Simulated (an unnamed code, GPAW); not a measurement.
# Ballistic transport through fluorene-2,7-dithiol between two Ag chains, from relaxation to T(E)

Aim: the conductance of fluorene-2,7-dithiol between two Ag chains after relaxation, and whether geometry, basis or functional moves it most.

Method: unnamed-code plane waves; relaxation of the junction with the lead ends held; PAW set soft_1, in the first sound run; inputs show where later runs differ, in GPAW 26.7.0 and the unnamed code.

## (1) Set-up

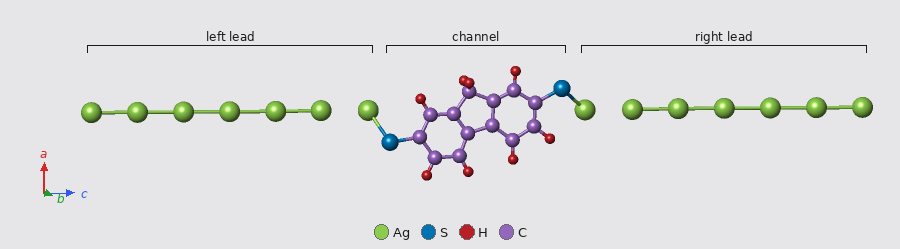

The starting structure, seen from the side, with the c axis across the page (silver green, sulfur blue, hydrogen red, carbon purple).

The cell holds 37 atoms: 14 Ag, 2 S, 8 H and 13 C. Its edges and angles: a = 13.771 Å, b = 11.121 Å, c = 47.178 Å, α = 90.0°, β = 90.0°, γ = 90.0°. Regions: left lead, 7 atoms (7 Ag); channel, 23 atoms (2 S, 8 H and 13 C); right lead, 7 atoms (7 Ag). Vacuum lies along a and b. The structure is stacked along c, and the current runs across the ab planes.

## (2) Relaxing the atoms

Transmission follows bond lengths closely, so the atoms between the held lead ends are relaxed first, from a slightly shaken start that lets symmetry break.

Input file input.yaml:

```yaml
crystal:
  lattice:
    - [13.7710441295, 0.0, 0.0]
    - [0.0, 11.1208498856, 0.0]
    - [0.0, 0.0, 47.1780770537]
  atoms:
    - { symbol: Ag, position: [0.5, 0.5, 0.02819106] }
    - { symbol: Ag, position: [0.5, 0.5, 0.0845731799] }
    - { symbol: Ag, position: [0.5, 0.5, 0.1409552999] }
    - { symbol: Ag, position: [0.5, 0.5, 0.1973374199] }
    - { symbol: Ag, position: [0.5, 0.5, 0.2537195398] }
    - { symbol: Ag, position: [0.5019604246, 0.4987634705, 0.3092660479] }
    - { symbol: Ag, position: [0.5014349624, 0.5025773908, 0.3668173866] }
    - { symbol: S, position: [0.3732285529, 0.6250651279, 0.3891380877] }
    - { symbol: H, position: [0.5524050264, 0.6247790197, 0.4265557904] }
    - { symbol: C, position: [0.3938493972, 0.6267852124, 0.4254773322] }
    - { symbol: H, position: [0.2346075261, 0.6255711159, 0.4340958036] }
    - { symbol: C, position: [0.4856509063, 0.6243879147, 0.4386673228] }
    - { symbol: C, position: [0.3075087739, 0.6255663226, 0.444030745] }
    - { symbol: C, position: [0.4891064875, 0.6255175641, 0.4671247902] }
    - { symbol: C, position: [0.3146898105, 0.6221365862, 0.4742449524] }
    - { symbol: H, position: [0.6238846304, 0.5454905847, 0.4825374756] }
    - { symbol: H, position: [0.6199350897, 0.7065816315, 0.482967022] }
    - { symbol: C, position: [0.4077494973, 0.6250034051, 0.4843983279] }
    - { symbol: H, position: [0.2486222125, 0.6236713897, 0.4848388445] }
    - { symbol: C, position: [0.5813905767, 0.6278313037, 0.485758994] }
    - { symbol: C, position: [0.4400268993, 0.6241693627, 0.5143112855] }
    - { symbol: C, position: [0.5418898076, 0.6223766943, 0.5160444259] }
    - { symbol: H, position: [0.2980932717, 0.6190971659, 0.5398452949] }
    - { symbol: C, position: [0.3786086681, 0.619813758, 0.5391690649] }
    - { symbol: C, position: [0.5849092668, 0.6198570704, 0.5409577602] }
    - { symbol: H, position: [0.6651322282, 0.6281446839, 0.5426759715] }
    - { symbol: C, position: [0.4346479859, 0.6189615464, 0.5654744684] }
    - { symbol: C, position: [0.5324872767, 0.6227542914, 0.567029872] }
    - { symbol: H, position: [0.3834336741, 0.6251354484, 0.5847871129] }
    - { symbol: S, position: [0.5915344972, 0.621832474, 0.5995502516] }
    - { symbol: Ag, position: [0.4972568738, 0.4989907477, 0.6322816068] }
    - { symbol: Ag, position: [0.4975431707, 0.5019521396, 0.6902007973] }
    - { symbol: Ag, position: [0.5, 0.5, 0.7462804602] }
    - { symbol: Ag, position: [0.5, 0.5, 0.8026625801] }
    - { symbol: Ag, position: [0.5, 0.5, 0.8590447001] }
    - { symbol: Ag, position: [0.5, 0.5, 0.9154268201] }
    - { symbol: Ag, position: [0.5, 0.5, 0.97180894] }
kpoints:
  mp_grid: { grid: [1, 1, 2] }
hamiltonian:
  xc: pbe
  pseudopotentials: { kind: paw, paw: { folder: soft_1 } }
scf:
  occupations: { method: fermi_dirac, width: 0.1 }
relax:
  f_tol: 0.03
  max_steps: 80
  constraints: [{ sites: [0, 1, 2, 3, 4, 32, 33, 34, 35, 36] }]
```

The run is started by

```
$ dft run input.yaml --threads 4 --pin off --max-ram 8192MiB --backend cpu --events-out ev --progress --plain --runs-dir out
```

Numbers of over 12 decimals in the logs are rounded to 6 here.

The program printed:

```text
Engine: dft, aarch64-unknown-linux-gnu
Pseudopotentials: kind: paw
Pseudopotential: Ag, paw, valence charge 19, recommended cutoff 420 eV (normal), soft_1/Ag.paw
Pseudopotential: S, paw, valence charge 6, recommended cutoff 420 eV (normal), soft_1/S.paw
Pseudopotential: H, paw, valence charge 1, recommended cutoff 420 eV (normal), soft_1/H.paw
Pseudopotential: C, paw, valence charge 4, recommended cutoff 420 eV (normal), soft_1/C.paw
Functional definition: PBE
  parameter kappa = 0.804
  parameter beta = 0.066725
  exchange = pbe_x(kappa = kappa, mu = beta*pi^2/3)
  correlation = pbe_c(beta = beta)
Crystal: 37 atoms, lattice volume = 7225.120 Å³
Basis set: ecut = 420 eV, 141239 PW (Γ), exchange–correlation on 192×150×640 points (8 copies of the dense FFT grid, shifted against one another)
Bands: 206, of which v1, the nominal top of the filled ones, is band 169 counted from 1 (168 counted from 0)
Symmetry: 1 space group operations
Space group: P1 (ITA 1), of the structure as read, at distance tolerance 1.9e-4 Å
k-points: 2
Non-local potential: Ag, projectors of the file, l = 0: 3, l = 1: 2, l = 2: 2, l = 3: 1
Non-local potential: S, projectors of the file, l = 0: 2, l = 1: 2, l = 2: 1
Non-local potential: H, projectors of the file, l = 0: 2, l = 1: 1
Non-local potential: C, projectors of the file, l = 0: 2, l = 1: 2, l = 2: 1
PAW form: soft (Blöchl's): semilocal exchange-correlation on the pseudo side does not see the compensation charge
PAW one-centre angular grid: Ag, 590 points (default); XC on 64 Gauss nodes
PAW one-centre angular grid: S, 110 points (default); XC on 64 Gauss nodes
PAW one-centre angular grid: H, 110 points (default); XC on 64 Gauss nodes
PAW one-centre angular grid: C, 110 points (default); XC on 64 Gauss nodes
Initial density: superposition of atomic densities (neutral atoms: chi_scale 0, normalization atom)
Initial wavefunctions: pseudopotential atomic-orbital guess
Functional: x = pbe(κ = 0.804, μ = 0.219515), c = pbe(β = 0.066725)
SCF iter   1: F=—  HF=-111458.827879 eV  |F-HF|=—  |Δ(HF+E_count)|=         —  Δρ=2.36e-2  dr2=1.22e2  ethr=3.10e-3  ⟨swp⟩=16.0  Hψ=3984  notcnv=0  defer=27
preconditioner: auto → LDOS  [metal: Δε(μ)=0.072 eV  Ē_g=7.209 eV  σ=0.100 eV  W_gap=0.18  n_scr=542 (ndim 8)  ℏωp=6.3 eV  f_vac=0.833  D(μ)=15.30/eV (n_scr^D=28)  β→1.0]
SCF iter   2: F=—  HF=-111443.242957 eV  |F-HF|=—  |Δ(HF+E_count)|=    1.56e1  Δρ=1.11e-2  dr2=1.37e1  ethr=3.10e-3  ⟨swp⟩=8.0  Hψ=1534  notcnv=0  defer=47
SCF iter   3: F=—  HF=-111443.485901 eV  |F-HF|=—  |Δ(HF+E_count)|=   2.43e-1  Δρ=8.56e-3  dr2=1.37e1  ethr=3.10e-3  ⟨swp⟩=4.5  Hψ=1343  notcnv=0  defer=42
SCF iter   4: F=—  HF=-111441.272125 eV  |F-HF|=—  |Δ(HF+E_count)|=    2.21e0  Δρ=2.34e-3  dr2=1.63e0  ethr=3.10e-3  ⟨swp⟩=4.0  Hψ=1133  notcnv=0  defer=40
SCF iter   5: F=—  HF=-111441.139611 eV  |F-HF|=—  |Δ(HF+E_count)|=   1.33e-1  Δρ=7.86e-4  dr2=1.82e-1  ethr=4.81e-4  ⟨swp⟩=2.0  Hψ=894  notcnv=0  defer=40
SCF iter   6: F=—  HF=-111441.124968 eV  |F-HF|=—  |Δ(HF+E_count)|=   1.46e-2  Δρ=2.99e-4  dr2=2.16e-2  ethr=5.40e-5  ⟨swp⟩=2.0  Hψ=965  notcnv=0  defer=40
SCF iter   7: F=—  HF=-111441.124533 eV  |F-HF|=—  |Δ(HF+E_count)|=   4.35e-4  Δρ=1.47e-4  dr2=4.39e-3  ethr=6.38e-6  ⟨swp⟩=4.0  Hψ=852  notcnv=0  defer=39
SCF iter   8: F=—  HF=-111441.124871 eV  |F-HF|=—  |Δ(HF+E_count)|=   3.37e-4  Δρ=7.77e-5  dr2=1.80e-3  ethr=1.30e-6  ⟨swp⟩=2.0  Hψ=849  notcnv=0  defer=39
SCF iter   9: F=—  HF=-111441.124795 eV  |F-HF|=—  |Δ(HF+E_count)|=   7.55e-5  Δρ=3.48e-5  dr2=2.32e-4  ethr=5.31e-7  ⟨swp⟩=2.0  Hψ=826  notcnv=0  defer=39
SCF iter  10: F=—  HF=-111441.124778 eV  |F-HF|=—  |Δ(HF+E_count)|=   1.71e-5  Δρ=1.39e-5  dr2=4.64e-5  ethr=6.86e-8  ⟨swp⟩=2.0  Hψ=964  notcnv=0  defer=39
SCF iter  11: F=-111441.124782 eV  HF=-111441.124781 eV  |F-HF|=1.01e-6  |Δ(HF+E_count)|=   3.27e-6  Δρ=7.20e-6  dr2=7.15e-6  ethr=6.66e-9  ⟨swp⟩=5.0  Hψ=1734  notcnv=0
SCF 1 converged in 11 iterations: F = -111441.124782 eV  dr2 = 7.15e-6
  greatest PAW one-centre occupation: 1.001 electrons in one spin orbital (limit 2), on the Ag atom at site 30 (counted from 0), in its partial waves of l = 0
relax step   1: F+E_penalty+E_count = -111441.12478215 eV  Δ(F+E_penalty+E_count) = +0.000e0 eV  max|allowed force component| = 5.958e0 eV/Å  Δτ_max = 0.0000 Å  (11 SCF iters, dr2 threshold 2.25e-5 eV, accepted)
Initial density: handed on by an earlier stage of this run
Initial wavefunctions: those handed on with the density
iter 1 solved again at ethr=1.23e-4 eV; its pass at ethr=3.10e-3 eV (dr2=4.15e-1 eV) is discarded
SCF iter   1: F=—  HF=-111442.135407 eV  |F-HF|=—  |Δ(HF+E_count)|=         —  Δρ=2.81e-3  dr2=3.99e-1  ethr=1.23e-4  ⟨swp⟩=2.0  Hψ=2992  notcnv=0  defer=40
preconditioner: auto → LDOS  [metal: Δε(μ)=0.119 eV  Ē_g=7.671 eV  σ=0.100 eV  W_gap=0.29  n_scr=542 (ndim 8)  ℏωp=6.5 eV  f_vac=0.849  D(μ)=9.81/eV (n_scr^D=12)  β→1.0]
SCF iter   2: F=—  HF=-111442.091620 eV  |F-HF|=—  |Δ(HF+E_count)|=   4.38e-2  Δρ=1.25e-3  dr2=1.63e-1  ethr=1.18e-4  ⟨swp⟩=3.0  Hψ=1085  notcnv=0  defer=40
SCF iter   3: F=—  HF=-111442.050680 eV  |F-HF|=—  |Δ(HF+E_count)|=   4.09e-2  Δρ=3.10e-4  dr2=9.18e-3  ethr=4.83e-5  ⟨swp⟩=3.0  Hψ=1106  notcnv=0  defer=42
SCF iter   4: F=—  HF=-111442.049117 eV  |F-HF|=—  |Δ(HF+E_count)|=   1.56e-3  Δρ=1.09e-4  dr2=1.17e-3  ethr=2.72e-6  ⟨swp⟩=3.0  Hψ=1048  notcnv=0  defer=42
SCF iter   5: F=—  HF=-111442.049068 eV  |F-HF|=—  |Δ(HF+E_count)|=   4.89e-5  Δρ=3.98e-5  dr2=2.75e-4  ethr=3.47e-7  ⟨swp⟩=2.5  Hψ=1046  notcnv=0  defer=42
SCF iter   6: F=-111442.049068 eV  HF=-111442.049107 eV  |F-HF|=3.82e-5  |Δ(HF+E_count)|=   3.85e-5  Δρ=1.82e-5  dr2=7.30e-5  ethr=2.96e-8  ⟨swp⟩=4.0  Hψ=2365  notcnv=0
SCF 2 converged in 6 iterations: F = -111442.049068 eV  dr2 = 7.30e-5
  greatest PAW one-centre occupation: 1.001 electrons in one spin orbital (limit 2), on the Ag atom at site 6 (counted from 0), in its partial waves of l = 0
relax step   2: F+E_penalty+E_count = -111442.04906835 eV  Δ(F+E_penalty+E_count) = -9.243e-1 eV  max|allowed force component| = 2.434e0 eV/Å  Δτ_max = 0.1765 Å  (6 SCF iters, dr2 threshold 1.00e-4 eV, accepted)
SCF iter   1: F=—  HF=-111442.353390 eV  |F-HF|=—  |Δ(HF+E_count)|=         —  Δρ=2.83e-3  dr2=3.39e-1  ethr=1.10e-3  ⟨swp⟩=5.0  Hψ=2371  notcnv=0  defer=41
preconditioner: auto → LDOS  [metal: Δε(μ)=0.107 eV  Ē_g=7.693 eV  σ=0.100 eV  W_gap=0.26  n_scr=542 (ndim 8)  ℏωp=6.5 eV  f_vac=0.849  D(μ)=10.01/eV (n_scr^D=12)  β→1.0]
SCF iter   2: F=—  HF=-111442.302767 eV  |F-HF|=—  |Δ(HF+E_count)|=   5.06e-2  Δρ=1.02e-3  dr2=1.02e-1  ethr=1.00e-4  ⟨swp⟩=3.0  Hψ=1139  notcnv=0  defer=43
[...]
relax step  27: F+E_penalty+E_count = -111442.71913868 eV  Δ(F+E_penalty+E_count) = -4.572e-4 eV  max|allowed force component| = 1.710e-2 eV/Å  Δτ_max = 0.0957 Å  (10 SCF iters, accepted)
SCF iter   1: F=—  HF=-111442.744948 eV  |F-HF|=—  |Δ(HF+E_count)|=         —  Δρ=1.39e-3  dr2=9.46e-2  ethr=2.77e-4  ⟨swp⟩=4.5  Hψ=1704  notcnv=0  defer=38
preconditioner: auto → LDOS  [metal: Δε(μ)=0.020 eV  Ē_g=7.564 eV  σ=0.100 eV  W_gap=0.05  n_scr=542 (ndim 8)  ℏωp=6.5 eV  f_vac=0.848  D(μ)=11.00/eV (n_scr^D=12)  β→1.0]
SCF iter   2: F=—  HF=-111442.733482 eV  |F-HF|=—  |Δ(HF+E_count)|=   1.15e-2  Δρ=6.09e-4  dr2=4.57e-2  ethr=2.80e-5  ⟨swp⟩=3.0  Hψ=1112  notcnv=0  defer=43
SCF iter   3: F=—  HF=-111442.719364 eV  |F-HF|=—  |Δ(HF+E_count)|=   1.41e-2  Δρ=8.81e-5  dr2=3.57e-4  ethr=1.35e-5  ⟨swp⟩=3.0  Hψ=890  notcnv=0  defer=43
SCF iter   4: F=—  HF=-111442.719387 eV  |F-HF|=—  |Δ(HF+E_count)|=   2.37e-5  Δρ=1.62e-5  dr2=2.37e-5  ethr=1.06e-7  ⟨swp⟩=3.0  Hψ=990  notcnv=0  defer=43
SCF iter   5: F=—  HF=-111442.719243 eV  |F-HF|=—  |Δ(HF+E_count)|=   1.45e-4  Δρ=5.89e-6  dr2=3.79e-6  ethr=7.00e-9  ⟨swp⟩=3.0  Hψ=1024  notcnv=0  defer=43
SCF iter   6: F=—  HF=-111442.719247 eV  |F-HF|=—  |Δ(HF+E_count)|=   4.25e-6  Δρ=3.37e-6  dr2=1.39e-6  ethr=1.12e-9  ⟨swp⟩=2.0  Hψ=1020  notcnv=0  defer=43
SCF iter   7: F=—  HF=-111442.719248 eV  |F-HF|=—  |Δ(HF+E_count)|=   1.38e-6  Δρ=1.46e-6  dr2=3.64e-7  ethr=4.12e-10  ⟨swp⟩=2.0  Hψ=1006  notcnv=0  defer=43
SCF iter   8: F=—  HF=-111442.719249 eV  |F-HF|=—  |Δ(HF+E_count)|=   4.81e-7  Δρ=7.26e-7  dr2=1.06e-7  ethr=2.96e-11  ⟨swp⟩=5.0  Hψ=1770  notcnv=0
SCF iter   9: F=-111442.719249 eV  HF=-111442.719249 eV  |F-HF|=1.48e-8  |Δ(HF+E_count)|=   1.22e-7  Δρ=3.27e-7  dr2=2.36e-8  ethr=2.96e-11  ⟨swp⟩=4.0  Hψ=1674  notcnv=0
smearing: bands 168 to 169 share 2.052 electrons (they would hold 2.000 with every lower band full and every higher one empty; bands counted from 0; each is filled to between 0.4840 and 0.5407 of a full level; at each k-point the levels lie within 2.3e-2 eV, against a smearing width of 0.1000 eV). The entropy term TS of this state is 0.3271 eV
SCF 28 converged in 9 iterations: F = -111442.719249 eV  dr2 = 2.36e-8
relax step  28: F+E_penalty+E_count = -111442.71924889 eV  Δ(F+E_penalty+E_count) = -1.102e-4 eV  max|allowed force component| = 1.173e-2 eV/Å  Δτ_max = 0.0447 Å  (9 SCF iters, accepted)
SCF converged after 9 iterations
Free energy (F): -111442.719249 eV
Harris-Foulkes:  -111442.719249 eV  (|F-HF|=1.48e-8)
Internal energy: -111442.392170 eV  (E = F + TS)
E sigma→0 (E₀):  -111442.555709 eV
Entropy (-TS):   -0.327079 eV (-8.840 meV/atom)
Fermi energy:    -3.953945 eV
--- Per-component energies (eV) ---
  E_band       = -9367.463119
  E_kinetic    = 8027.874685
  E_local      = -125449.746622  (includes V_loc(G=0)·N_el)
  E_nonlocal   = 844.194861
  E_hartree    = 59096.705181
  E_xc         = -3051.609092
  E_vxc        = -3776.635784  (∫ρ·V_xc dr)
  E_paw        = -57941.128555  (= ΣΔE_a)
  E_vpaw       = -7206.551275  (= ΣTr[D̂ρ^β])
  E_aug_tail   = -0.003113  (compensation charges beyond the density's cutoff)
  E_ewald      = 7031.320485
  E_smearing   = -0.327079  (= −TS)
  E_closure    = 0.000000  (closes the sum)
  Σ components = -111442.719249   (vs F -111442.719249, Δ=0.00e0)
--- Forces (eV/Å), atoms counted from 1 ---
  atom   1  Ag     0.00025801    -0.00006095    -0.00962799
  atom   2  Ag    -0.00040683     0.00009721     0.00889883
  atom   3  Ag    -0.00761367     0.00176603    -0.00449149
  atom   4  Ag     0.02803905    -0.00654650     0.01181219
  atom   5  Ag    -0.02081284     0.00492528     0.25258660
  atom   6  Ag    -0.00376591     0.00080361     0.00039098
  atom   7  Ag     0.00062185    -0.00056233    -0.00332962
  atom   8  S      0.00111200     0.00078584     0.00676739
  atom   9  H     -0.00452217     0.00125750     0.00104466
  atom  10  C      0.00390461    -0.00081946    -0.01159572
  atom  11  H      0.00129100    -0.00034475    -0.00016502
  atom  12  C      0.00226110    -0.00064542     0.00429804
  atom  13  C     -0.00492432     0.00127496     0.00009444
  atom  14  C      0.00412842    -0.00111849    -0.00684788
  atom  15  C      0.00235335    -0.00075164    -0.00207866
  atom  16  H      0.00221020    -0.00540921    -0.00083473
  atom  17  H      0.00486279     0.00408985    -0.00158462
  atom  18  C     -0.00517284     0.00141445     0.00692134
  atom  19  H      0.00127558    -0.00022298    -0.00087947
  atom  20  C     -0.00652022     0.00100110    -0.00097859
  atom  21  C     -0.00389514     0.00055195    -0.00727209
  atom  22  C      0.00452296    -0.00242026     0.00662743
  atom  23  H      0.00195829    -0.00082717     0.00022878
  atom  24  C      0.00181986    -0.00009075     0.00318041
  atom  25  C     -0.00017853    -0.00155530    -0.00798890
  atom  26  H     -0.00130502     0.00034920    -0.00063813
  atom  27  C      0.00119188     0.00001264    -0.00055914
  atom  28  C     -0.01172842     0.00530676     0.00784198
  atom  29  H     -0.00014949    -0.00029380     0.00117519
  atom  30  S      0.00811567    -0.00325675    -0.00846827
  atom  31  Ag    -0.00430270     0.00169406     0.00550600
  atom  32  Ag     0.00029787     0.00074747     0.00468405
  atom  33  Ag     0.02601652    -0.00262426    -0.24857078
  atom  34  Ag    -0.02824849     0.00181014    -0.01141743
  atom  35  Ag     0.00709343    -0.00035318     0.00443074
  atom  36  Ag     0.00044021    -0.00003056    -0.00876383
  atom  37  Ag    -0.00023784     0.00000942     0.00958688
  max |Σ_I F_I| component: 3.62e-5 eV/Å
--- Relaxed structure (28 steps of the walk, 28 accepted, 0 SCFs on fresh bases) ---
  F+E_penalty+E_count = -111442.71924889 eV   max|allowed force component| = 1.173e-2 eV/Å
  atoms:
    - { symbol: Ag, position: [0.5, 0.5, 0.028191] }
    - { symbol: Ag, position: [0.5, 0.5, 0.084573] }
    - { symbol: Ag, position: [0.5, 0.5, 0.140955] }
    - { symbol: Ag, position: [0.5, 0.5, 0.197337] }
    - { symbol: Ag, position: [0.5, 0.5, 0.2537195398] }
    - { symbol: Ag, position: [0.577394, 0.477799, 0.305941] }
    - { symbol: Ag, position: [0.477777, 0.507093, 0.354601] }
    - { symbol: S, position: [0.360872, 0.544089, 0.391106] }
    - { symbol: H, position: [0.540659, 0.485476, 0.425281] }
    - { symbol: C, position: [0.388380, 0.536167, 0.426975] }
    - { symbol: H, position: [0.239459, 0.586041, 0.435854] }
    - { symbol: C, position: [0.479561, 0.506134, 0.439177] }
    - { symbol: C, position: [0.309027, 0.563015, 0.445438] }
    - { symbol: C, position: [0.489181, 0.503504, 0.468391] }
    - { symbol: C, position: [0.318693, 0.560359, 0.474561] }
    - { symbol: H, position: [0.604777, 0.383141, 0.482206] }
    - { symbol: H, position: [0.638018, 0.536283, 0.482080] }
    - { symbol: C, position: [0.409259, 0.530403, 0.486502] }
    - { symbol: H, position: [0.256546, 0.581355, 0.488015] }
    - { symbol: C, position: [0.577296, 0.474454, 0.486361] }
    - { symbol: C, position: [0.439773, 0.520669, 0.515619] }
    - { symbol: C, position: [0.539555, 0.487463, 0.516371] }
    - { symbol: H, position: [0.312366, 0.563316, 0.541079] }
    - { symbol: C, position: [0.388870, 0.537871, 0.541236] }
    - { symbol: C, position: [0.587096, 0.471923, 0.541862] }
    - { symbol: H, position: [0.663542, 0.446413, 0.542633] }
    - { symbol: C, position: [0.436538, 0.522337, 0.566815] }
    - { symbol: C, position: [0.536267, 0.489231, 0.567895] }
    - { symbol: H, position: [0.397873, 0.535475, 0.586742] }
    - { symbol: S, position: [0.601582, 0.468537, 0.598964] }
    - { symbol: Ag, position: [0.514539, 0.493507, 0.642665] }
    - { symbol: Ag, position: [0.425082, 0.505029, 0.693457] }
    - { symbol: Ag, position: [0.5, 0.5, 0.746280] }
    - { symbol: Ag, position: [0.5, 0.5, 0.802663] }
    - { symbol: Ag, position: [0.5, 0.5, 0.859045] }
    - { symbol: Ag, position: [0.5, 0.5, 0.9154268201] }
    - { symbol: Ag, position: [0.5, 0.5, 0.971809] }
```

Wall time 31 min (4 threads of Arm Neoverse V1, shared host); peak memory 6.8 GiB.

(Continued in part 2 of 4.)

[Logs are printed without paths, hosts, clocks, repeated set-up lines and the standing remarks that a program may print on its own settings, such as how far it seeks lower states.]

[Hosts, paths, dates, database ids (printed as entryN), source tags and the programs' standing remarks are cut or masked in the printed files.]
